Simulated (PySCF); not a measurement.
Xe⁺: atomic calculation

Xe⁺, configuration 1s2 2s2 2p6 3s2 3p6 3d10 4s2 4p6 4d10 5s2 5p5, multiplicity 2. Computed at this level: unrestricted PBE, x2c-QZVPPall plus 1 even-tempered diffuse shell per l, spin-free X2C-1e, Gaussian nucleus (PySCF).

### Input file
```python
from pyscf import gto, scf, dft, mp, cc
import basis_set_exchange as bse
mol = gto.M(atom="Xe 0 0 0", charge=1, spin=1, symmetry="D2h",
            basis=gto.basis.parse(bse.get_basis("x2c-QZVPPall", elements=["Xe"], fmt="nwchem", augment_diffuse=1)),
            nucmod="G")
mf = dft.UKS(mol, xc="PBE").sfx2c1e()
mf.irrep_nelec = {'Ag': (9, 9), 'B1g': (2, 2), 'B2g': (2, 2), 'B3g': (2, 2), 'B1u': (4, 4), 'B2u': (4, 4), 'B3u': (4, 3)}
mf.kernel()
```

The script is an equivalent of what the driver set up; the driver started from orbitals of its own, so the log can be shorter than this script's would be, and it computed the properties (radii, ⟨L²⟩, response) afterwards. It held the occupations shell by shell, which the script's counts by irreducible representation don't always enforce.

### Output (extracts)
```
damping factor = 0
level_shift factor = 0
DIIS = <class 'pyscf.scf.diis.CDIIS'>
diis_start_cycle = 1
diis_space = 10
diis_damp = 0
SCF conv_tol = 1e-09
SCF conv_tol_grad = None
number electrons alpha = 27  beta = 26
XC functionals = PBE
    J. P. Perdew, K. Burke, and M. Ernzerhof.,  Phys. Rev. Lett. 77, 3865 (1996)
    J. P. Perdew, K. Burke, and M. Ernzerhof.,  Phys. Rev. Lett. 78, 1396 (1997)
    J. P. Perdew, K. Burke, and M. Ernzerhof.,  Phys. Rev. Lett. 77, 3865 (1996)
    J. P. Perdew, K. Burke, and M. Ernzerhof.,  Phys. Rev. Lett. 78, 1396 (1997)
cycle= 1 E= -7445.66436328277  delta_E= -0.0309  |g|= 0.0468  |ddm|= 0.43
cycle= 2 E= -7445.66464938162  delta_E= -0.000286  |g|= 0.0405  |ddm|= 0.0904
cycle= 3 E= -7445.66488109932  delta_E= -0.000232  |g|= 0.00678  |ddm|= 0.0379
cycle= 4 E= -7445.66488381943  delta_E= -2.72e-06  |g|= 0.000445  |ddm|= 0.00261
cycle= 5 E= -7445.66488388605  delta_E= -6.66e-08  |g|= 7.08e-05  |ddm|= 0.000715
cycle= 6 E= -7445.664883888  delta_E= -1.95e-09  |g|= 1.6e-05  |ddm|= 0.000134
cycle= 7 E= -7445.66488388809  delta_E= -8.82e-11  |g|= 4.31e-07  |ddm|= 2.41e-05
converged SCF energy = -7445.66488388809  <S^2> = 0.75279396  2S+1 = 2.002792
```

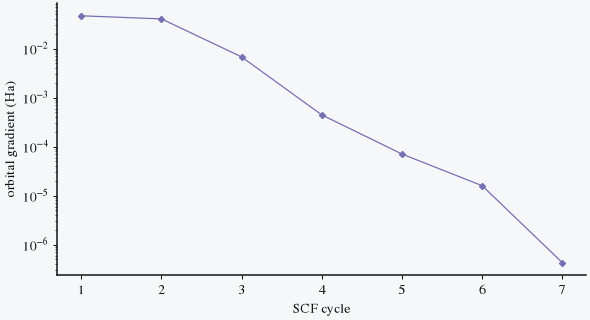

Convergence: orbital gradient against the SCF cycle. The residual falls at every step. It goes from 0.047 to 4.3×10⁻⁷ in 7 steps.

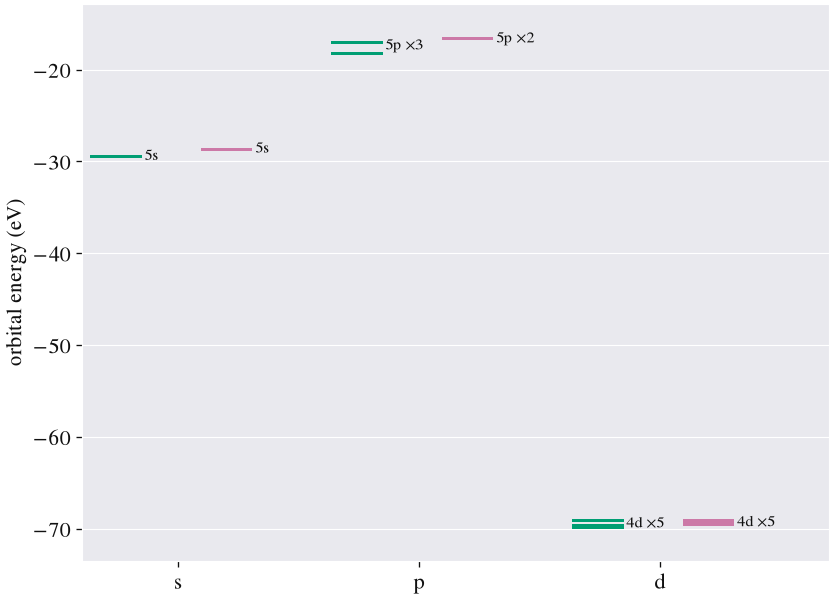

Orbital energies of the mean field, from the top down to −69.8 eV, by angular momentum, α spin at the left of each column and β at the right; ×n counts the orbitals under one label. The highest filled orbital is 5p β at −16.6 eV, the lowest empty one p β at −16.5 eV.

### Summary

- outcome: converged
- total energy: −7445.6649 hartree
- ⟨S²⟩: 0.753
- ⟨L²⟩: 2.02
- SCF iterations: 7
- hardware: 1 CPU thread, shared host
- CPU time: 4 s (integrals apart)
